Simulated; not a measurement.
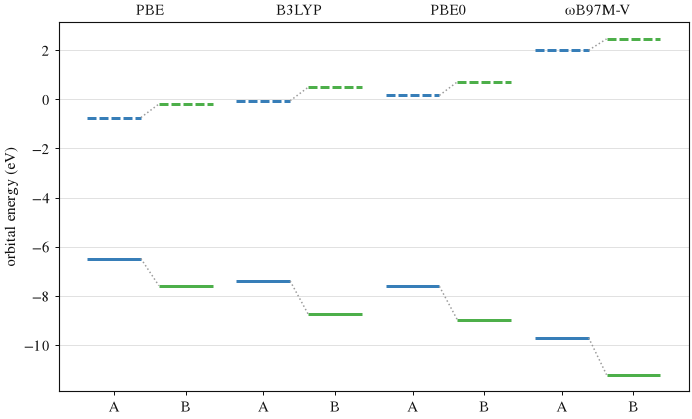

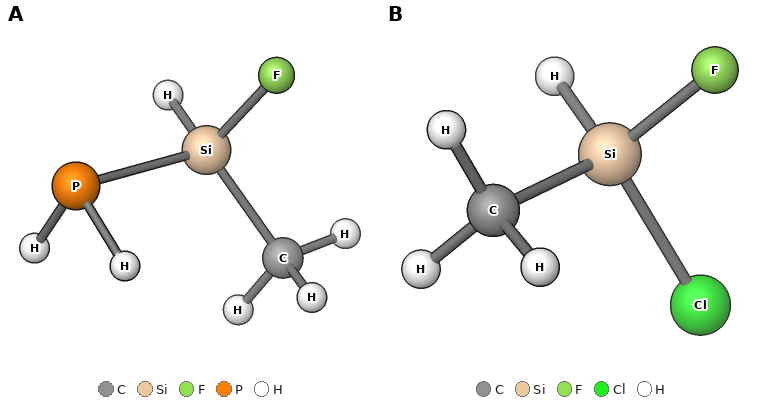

One change: A, CH₆FPSi (SMILES C[Si@H](F)P), becomes B, CH₄ClFSi (SMILES C[Si@@H](F)Cl). PH₂ on Si is replaced by Cl. HOMO (solid) and LUMO (dashed) computed in def2-TZVPP at PBE0-D4/def2-TZVP geometries, both minima by their frequencies, gas phase. Empty levels above zero depend strongly on the basis.

What does the change do to HOMO and LUMO?

PBE: the HOMO falls by 1.10 eV, the LUMO rises by 0.55 eV, and the separation goes from 5.74 to 7.38 eV. B3LYP: the HOMO falls by 1.34 eV, the LUMO rises by 0.55 eV, and the separation goes from 7.33 to 9.22 eV. PBE0: the HOMO falls by 1.36 eV, the LUMO rises by 0.55 eV, and the separation goes from 7.77 to 9.67 eV. ωB97M-V: the HOMO falls by 1.50 eV, the LUMO rises by 0.46 eV, and the separation goes from 11.70 to 13.66 eV.

Do the functionals agree on the effect?

They agree on the direction for both levels; the HOMO shift lies between −1.50 and −1.10 eV and the LUMO shift between 0.46 and 0.55 eV, while the separations themselves differ by up to 6.3 eV between functionals.
